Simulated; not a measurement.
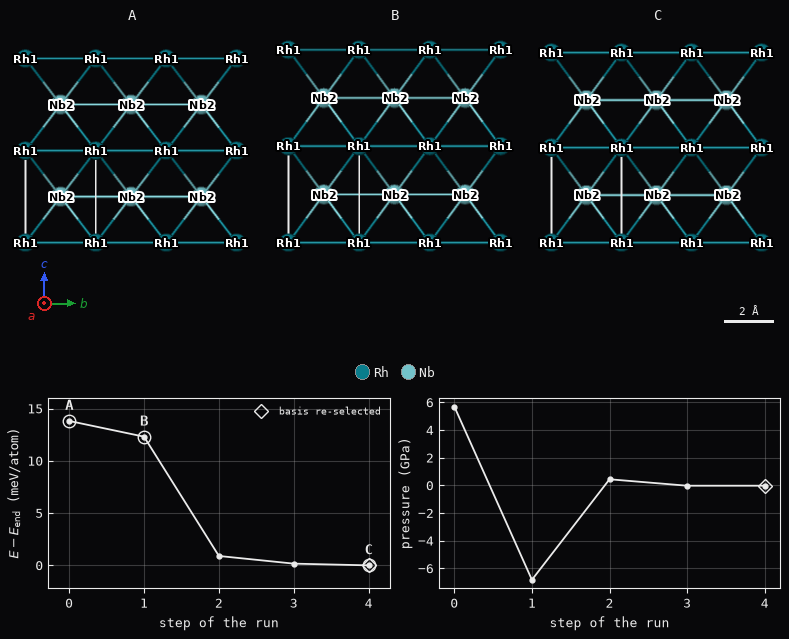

Frames of a relaxation of crystalline NbRh (a generated structure, set up in P4/mmm), marked on the history of the run. Style: ball-and-stick. Shown: the cell of the calculation, repeated 1 × 3 × 2 with one cell outlined, along the a axis.

The start is a swapped structure.

Method: DFT, PAW plane waves, PBE.

Input file:
```yaml
crystal:
  lattice:
    - [2.874082, 0.0, 0.0]
    - [0.0, 2.874082, 0.0]
    - [0.0, 0.0, 3.758576]
  atoms:
    - { symbol: Rh, position: [0.0, 0.0, 0.0] }
    - { symbol: Nb, position: [0.5, 0.5, 0.5] }
  symmetry: { tolerance: 0.0003 }
kpoints:
  mp_grid: { grid: [11, 11, 9], shift: [0, 0, 0] }
magnetization:
  spin_polarized: false
scf:
  occupations: { method: gaussian, width: 0.1343 }
  lower_state_search: "off"
hamiltonian:
  pseudopotentials: { kind: paw }
  xc: pbe
basis:
  ecutwfc: 420
  fft_grid_basis: typed
relax:
  max_steps: 80
  cell: { p_target: 0.0 }
output:
  forces: true
  stress: true
  eigenvalues: true
  bader: true
  populations: true
  elf: true
  write_potential: true
  volumetric_format: npy
  dos:
    e_range: [-12, 8]
    de: 0.05
    projected: { site_lists: { Nb: [Nb], Rh: [Rh] } }
  write_density: true
checkpoint:
  read: saved_state
```

Launched with:
```bash
dft run input.yaml --threads 2 --pin off --max-ram 2560MiB --backend cpu --events-out ev --progress --plain --runs-dir out
```

Q: What happens along the run?

A: The atoms keep their places relative to the cell (all moves are under 0.005 Å). The drawn cell changes as follows: a = b 2.874 → 2.860 Å (−0.5 %), c 3.759 → 3.880 Å (+3.2 %); the volume changes by +2.2 %. Among the contacts that change: Rh1–Nb2 2.768 → 2.802 Å, Rh1–Rh1 2.874 → 2.860 Å, Nb2–Nb2 2.874 → 2.860 Å. The space group stays P4/mmm (No. 123). The energy falls by 13.8 meV per atom in 3 accepted moves (4 points after the start). All forces vanish by symmetry, so only the cell relaxes. Pressure: 5.71 GPa at the start and −0.02 GPa at the end. At 1 point the geometry stayed and the basis and grid were re-selected for the new cell (energy shift of 0.2 meV per atom at most each time). From step 0 to 1: volume +5.6 %, energy −1.5 meV per atom. From step 1 to 4: volume −3.2 %, energy −12.3 meV per atom.

Run time: the run behind this (2 atoms in its input) needed 12 s on 2 threads of Intel Xeon Platinum 8488C (Sapphire Rapids), with a peak memory of 0.43 GiB. The host was shared with other jobs. The program was a development build.
